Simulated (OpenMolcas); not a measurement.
# Run report: InClF$_{2}$, energy and gradient calculation (part 2 of 2)

InClF$_{2}$, SMILES [F][In]([F])[Cl]; PBE0/def2-SVP, RKS (OpenMolcas 26.06). The geometry comes from this level: PBE0-D4/def2-TZVP.

Geometry of the input (Å):
```
F  0.5882  0.6146  1.7496
In 0.0467  -0.0405  0.0251
F  0.8315  -1.7207  -0.4821
Cl -1.4109  1.0863  -1.3128
```

**The program's output, continued**
```
      Basis set list:
        1 F1     1s                 16 IN2    1s                 31 IN2    3d2-               46 F3     2py                61 CL4    2px
        2 F1     1s                 17 IN2    1s                 32 IN2    3d2-               47 F3     2py                62 CL4    2py
        3 F1     1s                 18 IN2    1s                 33 IN2    3d1-               48 F3     2pz                63 CL4    2py
        4 F1     2px                19 IN2    2px                34 IN2    3d1-               49 F3     2pz                64 CL4    2py
        5 F1     2px                20 IN2    2px                35 IN2    3d0                50 F3     3d2-               65 CL4    2pz
        6 F1     2py                21 IN2    2px                36 IN2    3d0                51 F3     3d1-               66 CL4    2pz
        7 F1     2py                22 IN2    2px                37 IN2    3d1+               52 F3     3d0                67 CL4    2pz
        8 F1     2pz                23 IN2    2py                38 IN2    3d1+               53 F3     3d1+               68 CL4    3d2-
        9 F1     2pz                24 IN2    2py                39 IN2    3d2+               54 F3     3d2+               69 CL4    3d1-
       10 F1     3d2-               25 IN2    2py                40 IN2    3d2+               55 CL4    1s                 70 CL4    3d0
       11 F1     3d1-               26 IN2    2py                41 F3     1s                 56 CL4    1s                 71 CL4    3d1+
       12 F1     3d0                27 IN2    2pz                42 F3     1s                 57 CL4    1s                 72 CL4    3d2+
       13 F1     3d1+               28 IN2    2pz                43 F3     1s                 58 CL4    1s
       14 F1     3d2+               29 IN2    2pz                44 F3     2px                59 CL4    2px
       15 IN2    1s                 30 IN2    2pz                45 F3     2px                60 CL4    2px

  Index Energy  Occupation Coefficients ...

    1 -101.7028    2.0000         55 CL4    1s     ( 0.994),

    2  -24.7384    2.0000          1 F1     1s     (-0.664),    41 F3     1s     ( 0.733),

    3  -24.7383    2.0000          1 F1     1s     ( 0.733),    41 F3     1s     ( 0.664),

    4   -9.5536    2.0000         56 CL4    1s     ( 1.022),

    5   -7.2931    2.0000         59 CL4    2px    ( 0.628),    62 CL4    2py    (-0.485),    65 CL4    2pz    ( 0.576),

    6   -7.2863    2.0000         59 CL4    2px    ( 0.750),    62 CL4    2py    ( 0.476),    65 CL4    2pz    (-0.416),

    7   -7.2857    2.0000         62 CL4    2py    ( 0.708),    65 CL4    2pz    ( 0.676),

    8   -4.7848    2.0000         16 IN2    1s     ( 1.303),

    9   -3.1878    2.0000         19 IN2    2px    ( 0.392),    20 IN2    2px    ( 0.452),    23 IN2    2py    ( 0.249),    24 IN2    2py    ( 0.287),
                                  28 IN2    2pz    (-0.251),

   10   -3.1787    2.0000         19 IN2    2px    ( 0.329),    20 IN2    2px    ( 0.379),    23 IN2    2py    (-0.254),    24 IN2    2py    (-0.293),
                                  27 IN2    2pz    ( 0.302),    28 IN2    2pz    ( 0.348),

   11   -3.1766    2.0000         23 IN2    2py    ( 0.370),    24 IN2    2py    ( 0.426),    27 IN2    2pz    ( 0.354),    28 IN2    2pz    ( 0.408),

   12   -1.1428    2.0000          1 F1     1s     ( 0.213),     2 F1     1s     ( 0.419),     3 F1     1s     ( 0.314),    41 F3     1s     ( 0.214),
                                  42 F3     1s     ( 0.420),    43 F3     1s     ( 0.315),

   13   -1.1410    2.0000          1 F1     1s     (-0.214),     2 F1     1s     (-0.422),     3 F1     1s     (-0.308),    41 F3     1s     ( 0.213),
                                  42 F3     1s     ( 0.421),    43 F3     1s     ( 0.307),

   14   -0.8924    2.0000         31 IN2    3d2-   (-0.394),    33 IN2    3d1-   (-0.300),    37 IN2    3d1+   ( 0.455),    56 CL4    1s     (-0.359),
                                  57 CL4    1s     ( 0.483),

   15   -0.8563    2.0000         33 IN2    3d1-   ( 0.478),    35 IN2    3d0    (-0.417),    39 IN2    3d2+   ( 0.704),

   16   -0.8543    2.0000         31 IN2    3d2-   ( 0.497),    35 IN2    3d0    (-0.489),    37 IN2    3d1+   ( 0.539),    39 IN2    3d2+   (-0.393),

   17   -0.8502    2.0000         31 IN2    3d2-   ( 0.423),    33 IN2    3d1-   (-0.647),    39 IN2    3d2+   ( 0.403),

   18   -0.8426    2.0000         31 IN2    3d2-   ( 0.469),    35 IN2    3d0    ( 0.659),    37 IN2    3d1+   ( 0.373),

   19   -0.8156    2.0000         31 IN2    3d2-   ( 0.332),    33 IN2    3d1-   ( 0.410),    37 IN2    3d1+   (-0.417),    56 CL4    1s     (-0.396),
                                  57 CL4    1s     ( 0.536),    58 CL4    1s     ( 0.301),

   20   -0.4932    2.0000         16 IN2    1s     (-0.340),    17 IN2    1s     ( 0.607),

   21   -0.4272    2.0000          4 F1     2px    ( 0.209),     8 F1     2pz    ( 0.371),     9 F1     2pz    (-0.253),    25 IN2    2py    ( 0.187),
                                  44 F3     2px    (-0.245),    46 F3     2py    ( 0.346),    47 F3     2py    (-0.236),

   22   -0.4257    2.0000          6 F1     2py    ( 0.294),     7 F1     2py    (-0.202),    21 IN2    2px    ( 0.162),    48 F3     2pz    (-0.298),
                                  49 F3     2pz    ( 0.205),    60 CL4    2px    (-0.174),    61 CL4    2px    (-0.207),    64 CL4    2py    ( 0.160),
                                  66 CL4    2pz    (-0.159),    67 CL4    2pz    (-0.190),

   23   -0.4120    2.0000          4 F1     2px    (-0.335),     5 F1     2px    ( 0.236),     6 F1     2py    (-0.213),     8 F1     2pz    ( 0.186),
                                  44 F3     2px    (-0.335),    45 F3     2px    ( 0.236),    46 F3     2py    (-0.213),    48 F3     2pz    ( 0.186),

   24   -0.3972    2.0000          4 F1     2px    (-0.355),     5 F1     2px    ( 0.254),     6 F1     2py    (-0.226),     8 F1     2pz    ( 0.197),
                                  44 F3     2px    ( 0.355),    45 F3     2px    (-0.254),    46 F3     2py    ( 0.225),    48 F3     2pz    (-0.197),

   25   -0.3936    2.0000          6 F1     2py    ( 0.408),     7 F1     2py    (-0.293),    48 F3     2pz    ( 0.421),    49 F3     2pz    (-0.303),

   26   -0.3872    2.0000          4 F1     2px    (-0.252),     5 F1     2px    ( 0.172),     6 F1     2py    ( 0.227),     7 F1     2py    (-0.158),
                                   8 F1     2pz    (-0.194),    33 IN2    3d1-   ( 0.175),    44 F3     2px    (-0.244),    45 F3     2px    ( 0.166),
                                  46 F3     2py    ( 0.156),    48 F3     2pz    (-0.262),    49 F3     2pz    ( 0.181),    60 CL4    2px    ( 0.161),
                                  61 CL4    2px    ( 0.194),    64 CL4    2py    (-0.150),    66 CL4    2pz    ( 0.148),    67 CL4    2pz    ( 0.178),

   27   -0.3633    2.0000         60 CL4    2px    ( 0.351),    61 CL4    2px    ( 0.475),    64 CL4    2py    ( 0.301),    67 CL4    2pz    (-0.264),

   28   -0.3581    2.0000         63 CL4    2py    ( 0.333),    64 CL4    2py    ( 0.447),    66 CL4    2pz    ( 0.319),    67 CL4    2pz    ( 0.427),

   29   -0.1111    0.0000         16 IN2    1s     ( 0.379),    17 IN2    1s     (-0.592),    18 IN2    1s     (-0.691),

   30   -0.0540    0.0000         21 IN2    2px    (-0.478),    22 IN2    2px    (-0.407),    25 IN2    2py    (-0.303),    26 IN2    2py    (-0.258),
                                  29 IN2    2pz    ( 0.265),

   31    0.0400    0.0000         26 IN2    2py    ( 0.672),    30 IN2    2pz    ( 0.643),

   32    0.0569    0.0000         22 IN2    2px    ( 0.765),    26 IN2    2py    (-0.591),    30 IN2    2pz    ( 0.702),    58 CL4    1s     ( 0.564),

   33    0.1329    0.0000         17 IN2    1s     (-2.045),    18 IN2    1s     ( 1.955),

   34    0.1544    0.0000         21 IN2    2px    (-0.947),    22 IN2    2px    ( 0.949),    25 IN2    2py    (-0.601),    26 IN2    2py    ( 0.602),
                                  29 IN2    2pz    ( 0.526),    30 IN2    2pz    (-0.527),

   35    0.2154    0.0000         25 IN2    2py    (-0.923),    26 IN2    2py    ( 0.792),    29 IN2    2pz    (-0.882),    30 IN2    2pz    ( 0.757),

   36    0.2289    0.0000         17 IN2    1s     ( 0.864),    18 IN2    1s     (-0.773),    21 IN2    2px    ( 0.909),    22 IN2    2px    (-0.595),
                                  25 IN2    2py    (-0.702),    26 IN2    2py    ( 0.460),    29 IN2    2pz    ( 0.834),    30 IN2    2pz    (-0.546),

   37    0.3253    0.0000         34 IN2    3d1-   ( 0.525),    36 IN2    3d0    (-0.458),    40 IN2    3d2+   ( 0.773),

   38    0.3524    0.0000         32 IN2    3d2-   ( 0.572),    36 IN2    3d0    (-0.563),    38 IN2    3d1+   ( 0.621),    40 IN2    3d2+   (-0.453),

   39    0.3744    0.0000         18 IN2    1s     (-0.399),    32 IN2    3d2-   ( 0.775),    34 IN2    3d1-   (-0.511),    38 IN2    3d1+   (-0.661),
                                  40 IN2    3d2+   ( 0.405),

--

++    Molecular charges:
      ------------------

      Mulliken charges per centre and basis function type
      ---------------------------------------------------

                F1      IN2     F3      CL4
      1s       3.9533  2.7727  3.9533  5.9430
      2px      1.8843  2.2814  1.8612  3.7096
      2pz      1.7023  2.3177  1.8969  3.7494
      2py      1.8839  2.3058  1.7125  3.7940
      3d2+     0.0001  2.0508  0.0008  0.0018
      3d1+     0.0007  2.0455  0.0002  0.0040
      3d0      0.0010  2.0579  0.0004  0.0017
      3d1-     0.0008  2.0692  0.0006  0.0028
      3d2-     0.0002  2.0362  0.0008  0.0031
      Total    9.4267 19.9372  9.4267 17.2094

      N-E     -0.4267  1.0628 -0.4267 -0.2094

      Total electronic charge=   56.000000

      Total            charge=   -0.000000
--

++    Molecular properties:
      ---------------------

      Charge (e):
                      =   -0.0000
      Dipole Moment (debye):
      Origin of the operator (angstrom)=   -0.0905    0.0656   -0.1008
                   X= -7.4013E-01               Y=  5.7170E-01               Z= -6.7920E-01           Total=  1.1558E+00
      Quadrupole Moment (debye*angstrom):
      Origin of the operator (angstrom)=   -0.0905    0.0656   -0.1008
                  XX= -4.3978E+01              XY=  4.0223E+00              XZ= -3.3558E+00              YY= -4.8522E+01
                  YZ= -2.9960E+00              ZZ= -4.9034E+01
      In traceless form (debye*angstrom)
                  XX=  4.7996E+00              XY=  6.0334E+00              XZ= -5.0338E+00              YY= -2.0151E+00
                  YZ= -4.4940E+00              ZZ= -2.7844E+00
--

--- Stop Module: scf /rc=_RC_ALL_IS_WELL_ ---
--- Module scf spent 14 seconds ---

--- Start Module: alaska ---

                                              &ALASKA

                       available to each process: 1.9 GB of memory, 1 thread

                     Threshold for contributions to the gradient: 1.000E-07

                    ********************************************
                    * Symmetry Adapted Cartesian Displacements *
                    ********************************************

           Irreducible representation : a
           Basis function(s) of irrep: x, y, xy, Rz, z, xz, Ry, yz, Rx, I

 Basis Label        Type   Center Phase
   1   F1           x         1     1
   2   F1           y         1     1
   3   F1           z         1     1
   4   IN2          x         2     1
   5   IN2          y         2     1
   6   IN2          z         2     1
   7   F3           x         3     1
   8   F3           y         3     1
   9   F3           z         3     1
  10   CL4          x         4     1
  11   CL4          y         4     1
  12   CL4          z         4     1

                     No automatic utilization of translational and rotational invariance of the energy is employed.

 DFT contribution computed for a moving grid.

 Conventional ERI gradients!

 **************************************************
 *              Molecular gradients               *
 **************************************************

  Irreducible representation: a
 ------------------------------------------------------------------------------------------
                              X                       Y                       Z
 ------------------------------------------------------------------------------------------
  F1               -1.95323070166964E-03   -3.32234484342120E-03   -7.31917213104438E-03
  IN2              -1.33509352589600E-03    1.02691789234788E-03   -1.22694063620932E-03
  F3               -3.04994399423464E-03    7.19397824437351E-03    2.72866535541993E-03
  CL4               6.33826822180694E-03   -4.89855129333172E-03    5.81744741180046E-03
 ------------------------------------------------------------------------------------------

--- Stop Module: alaska /rc=_RC_ALL_IS_WELL_ ---
--- Module alaska spent 5 seconds ---

.##################.
.# Happy landing! #.
.##################.

    Timing: Wall=23.12 User=19.78 System=3.23
```

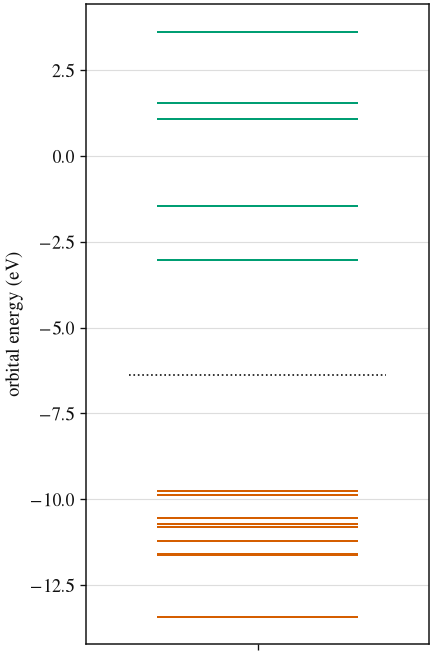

*Orbital energies near the frontier; the dotted line parts filled from empty levels, and levels within 0.02 eV of each other stand side by side.*

Highest filled −9.75 eV, lowest empty −3.02 eV, 6.73 eV apart.

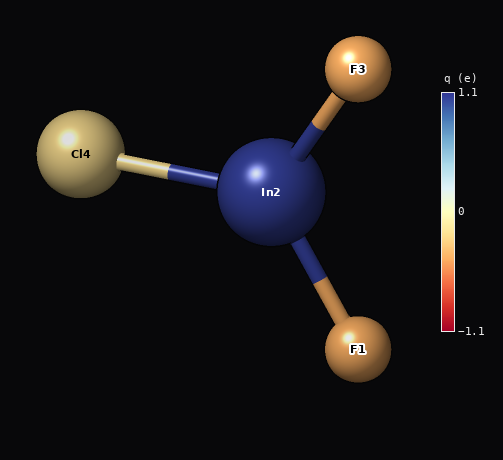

*Mulliken charges, as the colour of each atom (ball-and-stick view, seen at a tilt; atoms are numbered from 1 in the order of the input).*

By element: F −0.43, In +1.06 and Cl −0.21 e.

**Summary**

```csv
quantity,value
outcome,converged
total energy,−849.459929 hartree
basis functions,72
largest force,0.509 eV/Å
HOMO,−9.75 eV
LUMO,−3.02 eV
dipole moment,1.16 debye
hardware,"1 thread of Arm Neoverse N1, 98 GiB of memory available, shared host"
wall time,24 s
peak memory,0.42 GiB
```
